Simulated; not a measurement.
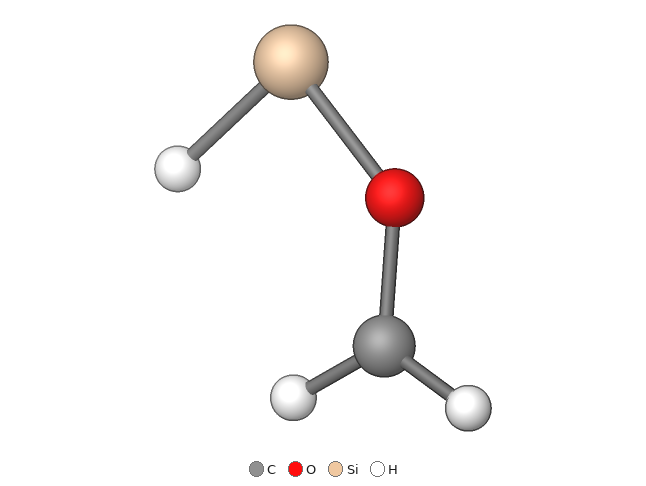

Every bond is drawn as one stick, whatever its order.

State: neutral, doublet.

Description:

The molecule is CH3OSi. This geometry has Cs symmetry. It is an open-shell species. All atoms lie on one plane. Coordination: 1 C trigonal planar; 1 O bent; 1 Si bent.

More results for the same structure follow; atom numbers are the same in all pictures, views and colours differ. The computed structure is the end point of a PBE0-D4/def2-TZVP optimisation. No frequency run is at hand to confirm it as a minimum.

## Dipole moment

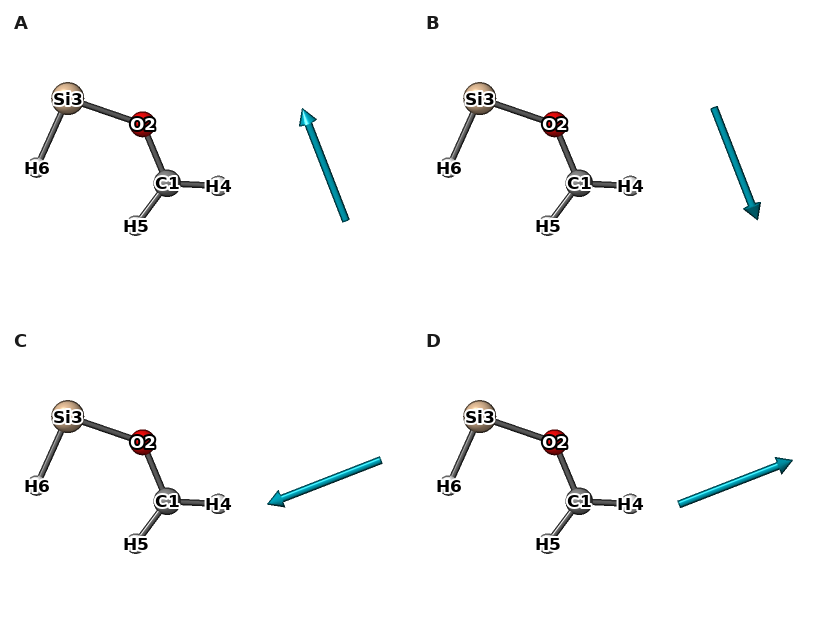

The same molecule four times, each with an arrow. No frequency run is at hand to confirm it as a minimum. Method: UKS PBE0-D4/def2-TZVP.

> Which arrow points along the dipole moment, from the negative to the positive end?

B. The dipole moment is 1.35 D; it points from the side of Si3 to the side of H4, H5 (the outermost atoms at the two ends).

## Electronic properties

No frequency run is at hand to confirm it as a minimum. Properties computed with UKS PBE0-D4/def2-TZVPP.

> What is the ⟨S²⟩ of the determinant?

0.758.

> Give the HOMO energy (Kohn–Sham orbital) at this level.

−5.75 eV.

## Charges

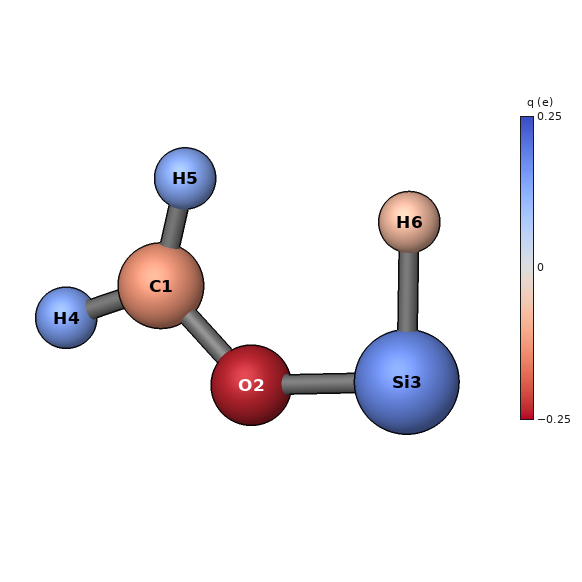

Atoms are coloured by their Mulliken charges. No frequency run is at hand to confirm it as a minimum. Properties computed with UKS PBE0-D4/def2-TZVP.

> Which atom carries the highest charge (most positive or least negative)?

Si3 (0.17 e).

> And the lowest?

O2 (−0.23 e).

List the Mulliken charges.

| atom | value (e) |
| --- | --- |
| C1 | −0.13 |
| O2 | −0.23 |
| Si3 | 0.17 |
| H4 | 0.14 |
| H5 | 0.13 |
| H6 | −0.08 |

Mulliken values depend strongly on the basis set and can even reverse the polarity of a bond.

Wall time of the runs with 6 atoms in the input: PBE0-D4/def2-TZVPP, 3.4 s; PBE0-D4/def2-TZVP, 21 s. They ran on 2 threads of Arm Neoverse V1. Launch command: `dft run in.yaml --threads 2 --pin off --events-out ev --progress --plain --max-ram 4352MiB`. The times give a sense of scale, and aren't a controlled comparison. The hosts were shared, and the program was a development build.
